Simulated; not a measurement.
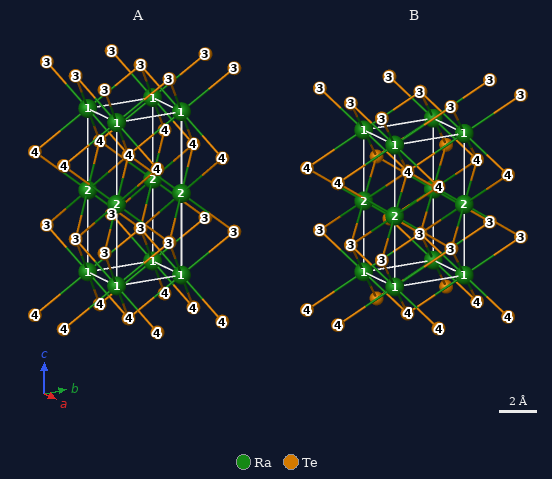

Two geometries of a crystal of RaTe (built on the NiAs type) (coarse preliminary run), drawn at one scale. One is the start of a relaxation, the other its converged end. A ball-and-stick model of the cell of the calculation, seen slightly off an axis.

The calculation used DFT PBE, scalar-relativistic, plane waves, PAW. Settings: plane-wave cutoff 600 eV; k-point mesh 4 × 4 × 4; occupations gaussian; smearing width 0.05 eV; no spin polarisation; cell relaxed at fixed volume; force threshold 0.04 eV/Å; at most 40 steps.

Question: Which geometry has the lower energy?

Answer: Structure A is the relaxed one. The atoms keep their places relative to the cell (all moves are under 0.005 Å). The drawn cell changes at constant volume: a = b 5.593 → 5.213 Å (−6.8 %), c 7.795 → 8.975 Å (+15.1 %). Near-neighbour distances that change, for instance: Ra1–Te3 3.772 → 3.754 Å. Among the angles between lasting bonds that change: Ra1–Te3–Ra2 62.2° → 73.4°, Ra1–Te3–Ra1 95.7° → 87.9°, Te3–Ra1–Te3 95.7° → 87.9°. The space group stays P6_3/mmc (No. 194). The energy falls by 177 meV per atom in 3 accepted moves (4 points after the start). All forces vanish by symmetry, so only the cell relaxes. The pressure goes from −1.74 to −1.82 GPa. At 1 point the geometry stayed and the basis and grid were re-selected for the new cell (energy shift of less than 0.05 meV per atom at most each time). The run took roughly 2.6 core-minutes on a shared host.
